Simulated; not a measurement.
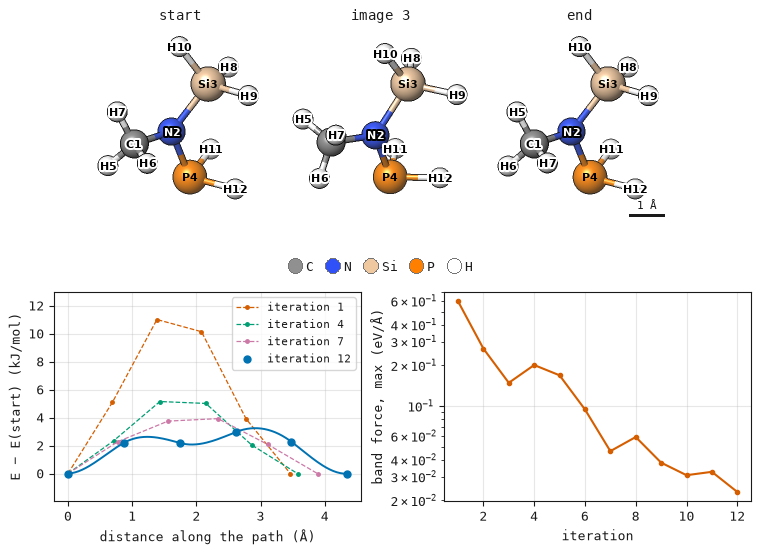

A nudged-elastic-band calculation for CH8NPSi. Images are numbered from 0 (start) to 5 (end). The plot follows the band through its iterations. A ball-and-stick model, seen at a tilt.

Computed with RKS revPBE-D4/6-31G*. Settings: 4 movable images; no climbing image; force threshold 0.03 eV/Å; iteration limit 60; starting path by image-dependent pair potential.

### Judge this run.

The run is converged, with reservations. The band converged in 12 iterations. The largest component of the band force went from 0.6 to 0.023 eV/Å. No image climbed, so unless symmetry puts the highest image on the saddle point, the true maximum along this path can be higher. The first iteration put the highest image at 11.01 kJ/mol. The two ends have the same energy, and the highest point, image 3, lies 2.96 kJ/mol above the start.

Timing: the revPBE-D4/6-31G* path search behind this (12 atoms in its input) needed 5.7 min on one thread of Intel Xeon at 2.5 GHz (Skylake/Cascade Lake), with a peak memory of 0.14 GiB. The host was shared, so the time is rough. The program was a development build.
